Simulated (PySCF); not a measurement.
C2H8FGeN

Input

```
{"job": {"kind": "uv", "xc": "wB97X-D", "basis": "def2-SVPD", "nstates": 8, "ntriplets": 3}, "charge": 0, "multiplicity": 1}
C     -2.168235     0.074174    -0.559053
N     -0.726741    -0.026804    -0.719834
Ge     0.452844     0.193843     0.625200
C      2.312096    -0.020821     0.021190
F      0.209764    -1.071946     1.866534
H     -2.379451     0.811720     0.214361
H     -2.622348     0.409180    -1.494361
H     -2.629924    -0.872585    -0.262533
H     -0.486668    -0.706414    -1.427655
H      0.033718     1.409337     1.406904
H      2.579358     0.763703    -0.679004
H      2.985033     0.021928     0.872174
H      2.436166    -0.984827    -0.465396
```

Command:

```sh
OMP_NUM_THREADS=1 python probes_run.py task.json out
```

Geometry: GFN2-xTB.

These are results of PySCF, wB97X-D/def2-SVPD, SCF density, gas phase, not measurements.

### Predict the electron density and electron localisation function between the atoms.

C–N (1.45 Å): ρ is about 1.9 e/Å³ halfway; the ELF peaks at about 0.95 between the atoms (a covalent bond).
Ge–N (1.80 Å): the density is about 1 e/Å³ at the midpoint; the ELF peaks at about 0.90 in the valence shell of N, 0.6 Å from its nucleus, and is about 0.50 at the midpoint.
C–Ge (1.97 Å): ρ at the midpoint is about 0.88 e/Å³; the ELF peaks at about 0.95 in the valence shell of C, 0.7 Å from its nucleus, and is about 0.75 at the midpoint.
C–H (1.09 Å): ρ is about 1.9 e/Å³ halfway; the ELF climbs to about 1 towards the hydrogen, as it does in any bond to H; an ordinary covalent bond to hydrogen.

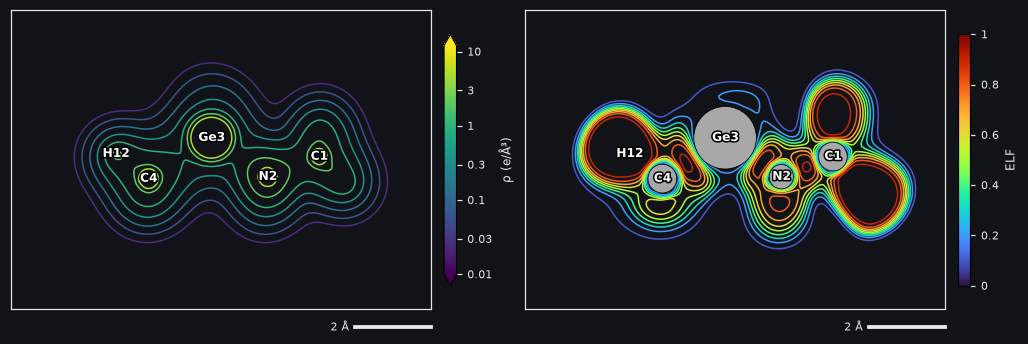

Computed electron density and electron localisation function on the plane of atoms Ge3, C4 and H12, in this order. Grey discs cover the atomic cores in the ELF map. 

The TDDFT wB97X-D/def2-SVPD run behind this (13 atoms in its input) took 65 s of wall time on one thread of Arm Neoverse N1, with a peak memory of 0.81 GiB. The host was shared, so the time is rough.
